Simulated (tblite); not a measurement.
**C$_{3}$H$_{5}$BF$_{2}$O: geometry relaxation (part 1 of 4)**

The run: geometry relaxation of C$_{3}$H$_{5}$BF$_{2}$O. Method and program: GFN2-xTB geometry optimisation, gas phase (tblite 0.8.0).

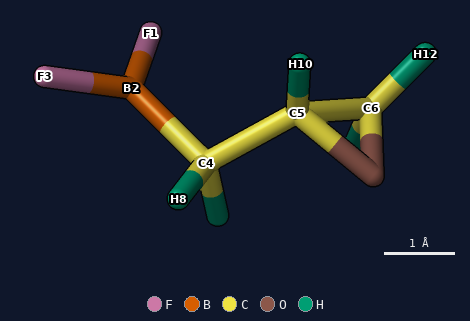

**Figure 1.** The structure as given in the input (stick view, seen at a tilt; atoms are numbered from 1 in the order of the input). Bond lengths as drawn: B–C 1.59 Å, B–F 1.44 Å, C–C 1.48 to 1.54 Å, C–H 1.10 to 1.11 Å and C–O 1.41 Å.

The input:
```
{"job": {"kind": "relax", "xc": "GFN2-xTB", "basis": "xTB"}, "charge": 0, "multiplicity": 1}
F     -1.615000     1.774200     0.302100
B     -1.799700     0.359600     0.102400
F     -3.038200    -0.275000     0.470000
C     -0.619400    -0.504500    -0.523300
C      0.603600    -0.473100     0.407600
C      1.636600     0.540600     0.092800
O      1.781400    -0.802000    -0.302600
H     -0.952300    -1.559600    -0.607600
H     -0.383700    -0.128400    -1.530200
H      0.580400    -0.923200     1.419600
H      1.474600     1.202300    -0.782000
H      2.332900     0.788500     0.925200
```

The first line tells a small driver script what to run in tblite; the rest is the geometry in Å.

Launch command:
```bash
OMP_NUM_THREADS=1 python <driver script> task.json out
```

Output:
```
step      E/eV     max force
  0    -646.93258    3.594
  1    -647.37776    2.295
  2    -647.54055    3.065
  3    -647.64309    0.616
  4    -647.67609    0.401
  5    -647.70135    0.335
  6    -647.70675    0.244
  7    -647.71369    0.135
  8    -647.71488    0.104
  9    -647.71564    0.077
 10    -647.71614    0.070
 11    -647.71678    0.070
 12    -647.71734    0.074
 13    -647.71782    0.063
 14    -647.71822    0.057
 15    -647.71860    0.058
 16    -647.71892    0.051
 17    -647.71915    0.032
 18    -647.71934    0.038
 19    -647.71954    0.046
 20    -647.71975    0.052
 21    -647.71991    0.031
 22    -647.72002    0.028
 23    -647.72013    0.029
 24    -647.72027    0.044
 25    -647.72044    0.042
 26    -647.72060    0.043
 27    -647.72077    0.047
 28    -647.72103    0.046
 29    -647.72139    0.071
 30    -647.72176    0.066
 31    -647.72206    0.043
 32    -647.72231    0.044
 33    -647.72266    0.062
 34    -647.72328    0.109
 35    -647.72419    0.141
 36    -647.72523    0.130
 37    -647.72638    0.092
 38    -647.72768    0.111
 39    -647.72912    0.138
 40    -647.73038    0.158
 41    -647.72813    0.277
 42    -647.73219    0.101
 43    -647.73273    0.069
 44    -647.73357    0.063
 45    -647.73415    0.051
 46    -647.73454    0.035
 47    -647.73467    0.028
 48    -647.73474    0.036
 49    -647.73485    0.031
 50    -647.73510    0.034
 51    -647.73528    0.041
 52    -647.73552    0.041
 53    -647.73583    0.043
 54    -647.73628    0.059
 55    -647.73678    0.053
 56    -647.73718    0.045
 57    -647.73685    0.212
 58    -647.73762    0.047
 59    -647.73778    0.037
 60    -647.73829    0.031
 61    -647.73853    0.039
 62    -647.73884    0.031
 63    -647.73897    0.034
 64    -647.73906    0.022
 65    -647.73913    0.028
 66    -647.73919    0.021
 67    -647.73927    0.026
 68    -647.73935    0.036
 69    -647.73952    0.043
 70    -647.73971    0.042
 71    -647.73991    0.034
 72    -647.74006    0.033
 73    -647.74021    0.039
 74    -647.74044    0.044
 75    -647.74087    0.054
 76    -647.74155    0.082
 77    -647.74251    0.102
 78    -647.74370    0.113
 79    -647.74318    0.199
 80    -647.74551    0.156
 81    -647.74609    0.074
 82    -647.74665    0.099
 83    -647.74700    0.101
 84    -647.74739    0.070
 85    -647.74756    0.064
 86    -647.74776    0.068
 87    -647.74793    0.044
 88    -647.74806    0.078
 89    -647.74828    0.023
 90    -647.74842    0.026
 91    -647.74853    0.027
 92    -647.74860    0.037
 93    -647.74871    0.046
 94    -647.74882    0.047
 95    -647.74894    0.042
 96    -647.74904    0.053
 97    -647.74919    0.045
 98    -647.74935    0.059
 99    -647.74956    0.035
100    -647.74968    0.053
101    -647.74977    0.042
102    -647.74987    0.052
103    -647.75008    0.055
104    -647.75030    0.023
105    -647.75037    0.038
106    -647.75040    0.022
107    -647.75042    0.007
```

Trajectory as extended XYZ (Å, eV, eV/Å), 66 of the 108 frames kept, from step=0 to step=107:
```
12
Properties=species:S:1:pos:R:3:forces:R:3 step=0 energy=-646.93258
F    -1.6150    1.7742    0.3021   -0.9190  -3.4530  -0.2750
B    -1.7997    0.3596    0.1024   -1.7320   1.2440   0.7750
F    -3.0382   -0.2750    0.4700    2.8700   2.0390  -0.7250
C    -0.6194   -0.5045   -0.5233   -1.0610  -0.3530   0.9600
C     0.6036   -0.4731    0.4076    0.8770   0.0470  -1.1770
C     1.6366    0.5406    0.0928    0.2730  -0.5260   0.2550
O     1.7814   -0.8020   -0.3026   -0.1040   0.0330   0.4440
H    -0.9523   -1.5596   -0.6076    0.2260   0.5030  -0.1260
H    -0.3837   -0.1284   -1.5302    0.2700  -0.2020   0.4580
H     0.5804   -0.9232    1.4196   -0.3690   0.4270  -0.7320
H     1.4746    1.2023   -0.7820    0.2050  -0.1040   1.0260
H     2.3329    0.7885    0.9252   -0.5360   0.3450  -0.8820
12
Properties=species:S:1:pos:R:3:forces:R:3 step=2 energy=-647.54055
F    -1.6597    1.6422    0.2951   -0.2980   1.7930   0.4500
B    -1.8450    0.3907    0.1220    2.3010  -1.6650  -1.1520
F    -2.9335   -0.1872    0.4455   -1.9080  -0.2740   0.6620
C    -0.6551   -0.5017   -0.4884    0.1920   0.0570  -0.0480
C     0.6145   -0.4796    0.3716   -0.0100   0.0780  -0.2750
C     1.6487    0.5297    0.0962   -0.2390  -0.6820  -0.0840
O     1.7913   -0.8123   -0.2947    0.1590  -0.0830  -0.0780
H    -0.9466   -1.5461   -0.6118   -0.1060   0.0320   0.0460
H    -0.3765   -0.1401   -1.5005   -0.0800  -0.1100   0.5290
H     0.5639   -0.9016    1.3825   -0.2480   0.2020  -0.3030
H     1.4846    1.1989   -0.7363    0.1040   0.2670   0.1640
H     2.3143    0.8066    0.8928    0.1350   0.3850   0.0900
12
Properties=species:S:1:pos:R:3:forces:R:3 step=3 energy=-647.64309
F    -1.6584    1.6674    0.2993   -0.4500  -0.1150   0.1440
B    -1.8231    0.3751    0.1112    0.4400  -0.3850  -0.1930
F    -2.9575   -0.1967    0.4528   -0.1060   0.5220   0.1060
C    -0.6513   -0.5028   -0.4911    0.2130  -0.1030  -0.0200
C     0.6157   -0.4777    0.3708   -0.1310  -0.1280  -0.1350
C     1.6456    0.5235    0.0958    0.0730  -0.1450  -0.0590
O     1.7908   -0.8113   -0.2952    0.2040  -0.2450  -0.1280
H    -0.9477   -1.5462   -0.6112   -0.0720   0.0160   0.0240
H    -0.3775   -0.1399   -1.4989   -0.0190  -0.0910   0.4040
H     0.5631   -0.9017    1.3832   -0.2480   0.2230  -0.3640
H     1.4847    1.2015   -0.7386    0.1180   0.1430   0.3010
H     2.3167    0.8083    0.8958   -0.0220   0.3070  -0.0810
12
Properties=species:S:1:pos:R:3:forces:R:3 step=5 energy=-647.70135
F    -1.6883    1.6517    0.3075   -0.0770   0.0020   0.0210
B    -1.8017    0.3565    0.1022   -0.2320   0.1400   0.1970
F    -2.9579   -0.1597    0.4578   -0.0830   0.1140   0.0120
C    -0.6440   -0.5119   -0.4868    0.0910  -0.1780  -0.0320
C     0.6164   -0.4847    0.3551    0.1990  -0.0930  -0.0520
C     1.6513    0.5104    0.0933    0.1250   0.0030  -0.0450
O     1.8016   -0.8243   -0.2998    0.0680  -0.0280  -0.0390
H    -0.9515   -1.5451   -0.6105   -0.0770  -0.2160   0.0050
H    -0.3762   -0.1454   -1.4756    0.0780   0.0550  -0.1610
H     0.5455   -0.8873    1.3599   -0.1580  -0.0120   0.0480
H     1.4930    1.2105   -0.7165    0.0690   0.1130   0.0150
H     2.3131    0.8287    0.8874   -0.0040   0.1000   0.0320
12
Properties=species:S:1:pos:R:3:forces:R:3 step=7 energy=-647.71369
F    -1.7007    1.6514    0.3116    0.0330   0.0630   0.0060
B    -1.8051    0.3564    0.1096   -0.0160  -0.0030   0.0460
F    -2.9672   -0.1442    0.4610   -0.1060  -0.0190   0.0130
C    -0.6386   -0.5230   -0.4884   -0.1190   0.0300  -0.0350
C     0.6266   -0.4928    0.3485    0.0240  -0.0180  -0.0240
C     1.6606    0.5075    0.0895    0.0220  -0.0070  -0.0140
O     1.8109   -0.8293   -0.3038    0.1120   0.0710   0.0230
H    -0.9569   -1.5580   -0.6099    0.0090  -0.0460  -0.0010
H    -0.3717   -0.1445   -1.4782   -0.0080  -0.0470  -0.0420
H     0.5313   -0.8843    1.3564   -0.0160  -0.0430   0.0350
H     1.4999    1.2200   -0.7100    0.0580   0.0240  -0.0330
H     2.3121    0.8401    0.8875    0.0070  -0.0040   0.0260
12
Properties=species:S:1:pos:R:3:forces:R:3 step=8 energy=-647.71488
F    -1.7013    1.6528    0.3121    0.0290   0.0240   0.0060
B    -1.8067    0.3570    0.1119   -0.0010  -0.0170   0.0160
F    -2.9704   -0.1430    0.4616   -0.0660  -0.0030   0.0070
C    -0.6397   -0.5241   -0.4895   -0.0820   0.0290  -0.0120
C     0.6284   -0.4943    0.3476   -0.0250  -0.0040  -0.0220
C     1.6623    0.5073    0.0887    0.0050   0.0190   0.0050
O     1.8140   -0.8286   -0.3040    0.0870   0.0500   0.0270
H    -0.9575   -1.5609   -0.6098    0.0180   0.0040  -0.0010
H    -0.3712   -0.1450   -1.4799   -0.0320  -0.0620  -0.0060
H     0.5293   -0.8850    1.3571    0.0100  -0.0290  -0.0120
H     1.5017    1.2217   -0.7102    0.0570   0.0030  -0.0200
H     2.3122    0.8413    0.8883   -0.0010  -0.0120   0.0140
12
Properties=species:S:1:pos:R:3:forces:R:3 step=10 energy=-647.71614
F    -1.7004    1.6543    0.3128    0.0130  -0.0330   0.0090
B    -1.8092    0.3572    0.1149   -0.0150  -0.0070  -0.0090
F    -2.9757   -0.1416    0.4622   -0.0010   0.0290  -0.0030
C    -0.6433   -0.5243   -0.4906    0.0280  -0.0100   0.0210
C     0.6293   -0.4953    0.3455   -0.0110   0.0240  -0.0160
C     1.6637    0.5084    0.0886   -0.0160   0.0320   0.0260
O     1.8201   -0.8258   -0.3026   -0.0100   0.0020   0.0180
H    -0.9573   -1.5630   -0.6097    0.0020   0.0250   0.0040
H    -0.3727   -0.1486   -1.4819   -0.0530  -0.0460   0.0030
H     0.5282   -0.8869    1.3564    0.0260  -0.0070  -0.0650
H     1.5064    1.2232   -0.7113    0.0490  -0.0090  -0.0050
H     2.3122    0.8419    0.8898   -0.0110   0.0000   0.0170
12
Properties=species:S:1:pos:R:3:forces:R:3 step=12 energy=-647.71734
F    -1.6986    1.6529    0.3145    0.0090  -0.0290   0.0140
B    -1.8120    0.3562    0.1167   -0.0030   0.0020  -0.0180
F    -2.9814   -0.1374    0.4626    0.0230   0.0220  -0.0120
C    -0.6458   -0.5249   -0.4900    0.0550  -0.0300   0.0100
C     0.6296   -0.4942    0.3416    0.0120   0.0290   0.0090
C     1.6638    0.5113    0.0905    0.0110   0.0200   0.0120
O     1.8256   -0.8223   -0.2998   -0.0670  -0.0190  -0.0240
H    -0.9569   -1.5632   -0.6092   -0.0200  -0.0200   0.0260
H    -0.3789   -0.1564   -1.4836   -0.0450   0.0060  -0.0290
H     0.5292   -0.8895    1.3501    0.0170  -0.0010  -0.0260
H     1.5156    1.2241   -0.7127    0.0260   0.0000   0.0000
H     2.3111    0.8427    0.8929   -0.0180   0.0190   0.0370
12
Properties=species:S:1:pos:R:3:forces:R:3 step=13 energy=-647.71782
F    -1.6975    1.6516    0.3157    0.0120  -0.0130   0.0150
B    -1.8130    0.3555    0.1169    0.0140   0.0000  -0.0170
F    -2.9835   -0.1349    0.4625    0.0210   0.0090  -0.0160
C    -0.6457   -0.5258   -0.4895    0.0170  -0.0210  -0.0100
C     0.6300   -0.4929    0.3400    0.0080   0.0210   0.0110
C     1.6640    0.5130    0.0917    0.0240  -0.0010  -0.0030
O     1.8265   -0.8212   -0.2990   -0.0500  -0.0060  -0.0380
H    -0.9572   -1.5637   -0.6082   -0.0190  -0.0360   0.0370
H    -0.3829   -0.1598   -1.4848   -0.0340   0.0200  -0.0330
H     0.5301   -0.8907    1.3466    0.0090  -0.0020   0.0130
H     1.5204    1.2245   -0.7132    0.0160   0.0080   0.0030
H     2.3102    0.8436    0.8953   -0.0190   0.0200   0.0390
12
Properties=species:S:1:pos:R:3:forces:R:3 step=15 energy=-647.71860
F    -1.6950    1.6493    0.3183    0.0230   0.0120   0.0120
B    -1.8133    0.3544    0.1161    0.0300  -0.0030  -0.0080
F    -2.9856   -0.1311    0.4614    0.0100  -0.0140  -0.0210
C    -0.6454   -0.5280   -0.4896   -0.0500   0.0050  -0.0290
C     0.6304   -0.4899    0.3382   -0.0170  -0.0070  -0.0050
C     1.6657    0.5154    0.0932    0.0170  -0.0220  -0.0180
O     1.8255   -0.8194   -0.3002    0.0160   0.0170  -0.0320
H    -0.9584   -1.5663   -0.6044    0.0020  -0.0260   0.0410
H    -0.3909   -0.1640   -1.4885   -0.0110   0.0110  -0.0100
H     0.5320   -0.8925    1.3424   -0.0030   0.0090   0.0410
H     1.5285    1.2256   -0.7139    0.0020   0.0170   0.0140
H     2.3077    0.8459    0.9010   -0.0180   0.0010   0.0140
12
Properties=species:S:1:pos:R:3:forces:R:3 step=16 energy=-647.71892
F    -1.6931    1.6485    0.3197    0.0260   0.0150   0.0100
B    -1.8129    0.3540    0.1155    0.0210   0.0020  -0.0010
F    -2.9859   -0.1299    0.4602    0.0060  -0.0180  -0.0210
C    -0.6461   -0.5291   -0.4904   -0.0470   0.0090  -0.0190
C     0.6303   -0.4886    0.3374   -0.0180  -0.0190  -0.0160
C     1.6670    0.5160    0.0934   -0.0010  -0.0170  -0.0130
O     1.8250   -0.8184   -0.3017    0.0330   0.0160  -0.0160
H    -0.9591   -1.5683   -0.6016    0.0100  -0.0090   0.0340
H    -0.3948   -0.1652   -1.4906   -0.0030  -0.0030   0.0040
H     0.5329   -0.8931    1.3418   -0.0060   0.0200   0.0230
H     1.5319    1.2265   -0.7138   -0.0030   0.0190   0.0200
H     2.3060    0.8469    0.9040   -0.0170  -0.0130  -0.0040
12
Properties=species:S:1:pos:R:3:forces:R:3 step=18 energy=-647.71934
F    -1.6895    1.6481    0.3220    0.0220   0.0050   0.0090
B    -1.8118    0.3541    0.1150   -0.0040   0.0110   0.0070
F    -2.9858   -0.1293    0.4576    0.0030  -0.0090  -0.0170
C    -0.6484   -0.5302   -0.4919    0.0130  -0.0040   0.0120
C     0.6296   -0.4881    0.3355    0.0060  -0.0160  -0.0200
C     1.6681    0.5161    0.0931   -0.0280   0.0050   0.0010
O     1.8256   -0.8167   -0.3042    0.0110  -0.0050   0.0070
H    -0.9594   -1.5711   -0.5964    0.0040   0.0090   0.0130
H    -0.3996   -0.1671   -1.4931    0.0020  -0.0200   0.0080
H     0.5336   -0.8925    1.3415   -0.0070   0.0290  -0.0230
H     1.5359    1.2287   -0.7126   -0.0120   0.0190   0.0170
H     2.3031    0.8473    0.9073   -0.0120  -0.0250  -0.0150
12
Properties=species:S:1:pos:R:3:forces:R:3 step=20 energy=-647.71975
F    -1.6843    1.6480    0.3252    0.0080  -0.0070   0.0120
B    -1.8107    0.3548    0.1151   -0.0070   0.0070   0.0080
F    -2.9857   -0.1290    0.4537    0.0000   0.0110  -0.0120
C    -0.6501   -0.5316   -0.4924    0.0450  -0.0140   0.0210
C     0.6295   -0.4889    0.3318    0.0210   0.0070   0.0010
C     1.6671    0.5164    0.0928   -0.0130   0.0200   0.0030
O     1.8275   -0.8152   -0.3061   -0.0200  -0.0110   0.0070
H    -0.9595   -1.5732   -0.5902   -0.0130   0.0060  -0.0060
H    -0.4042   -0.1708   -1.4948    0.0060  -0.0260  -0.0040
H     0.5336   -0.8895    1.3394   -0.0050   0.0110  -0.0270
H     1.5390    1.2326   -0.7100   -0.0230   0.0140  -0.0010
H     2.2992    0.8457    0.9095    0.0010  -0.0180   0.0000
12
Properties=species:S:1:pos:R:3:forces:R:3 step=21 energy=-647.71991
F    -1.6818    1.6478    0.3270    0.0030  -0.0090   0.0130
B    -1.8102    0.3551    0.1152    0.0020   0.0000   0.0050
F    -2.9858   -0.1286    0.4516   -0.0020   0.0180  -0.0110
C    -0.6500   -0.5324   -0.4922    0.0280  -0.0090   0.0110
C     0.6298   -0.4891    0.3302    0.0140   0.0140   0.0110
C     1.6663    0.5170    0.0927    0.0030   0.0160  -0.0020
O     1.8281   -0.8147   -0.3068   -0.0180  -0.0010   0.0000
H    -0.9598   -1.5740   -0.5876   -0.0160   0.0010  -0.0100
H    -0.4061   -0.1732   -1.4955    0.0090  -0.0260  -0.0080
H     0.5335   -0.8879    1.3378   -0.0040  -0.0030  -0.0080
H     1.5399    1.2347   -0.7088   -0.0260   0.0100  -0.0080
H     2.2974    0.8445    0.9105    0.0070  -0.0110   0.0080
12
Properties=species:S:1:pos:R:3:forces:R:3 step=23 energy=-647.72013
F    -1.6784    1.6472    0.3300    0.0020  -0.0040   0.0140
B    -1.8091    0.3553    0.1155    0.0150  -0.0080  -0.0030
F    -2.9861   -0.1270    0.4484   -0.0050   0.0180  -0.0100
C    -0.6489   -0.5338   -0.4915   -0.0220   0.0030  -0.0110
C     0.6306   -0.4886    0.3287   -0.0100   0.0090   0.0130
C     1.6657    0.5185    0.0924    0.0160   0.0000  -0.0060
O     1.8281   -0.8138   -0.3078    0.0060   0.0200  -0.0110
H    -0.9610   -1.5749   -0.5849   -0.0090  -0.0040  -0.0050
H    -0.4079   -0.1778   -1.4968    0.0140  -0.0210  -0.0050
H     0.5332   -0.8863    1.3357    0.0020  -0.0170   0.0240
H     1.5394    1.2378   -0.7077   -0.0220   0.0010  -0.0050
H     2.2957    0.8426    0.9121    0.0130   0.0040   0.0050
```

The GFN2-xTB geometry optimisation behind this (12 atoms in its input) needed 0.78 s of wall time on one thread of Arm Neoverse N1, with a peak memory of 0.18 GiB. The host was shared with other jobs, which can slow a run.
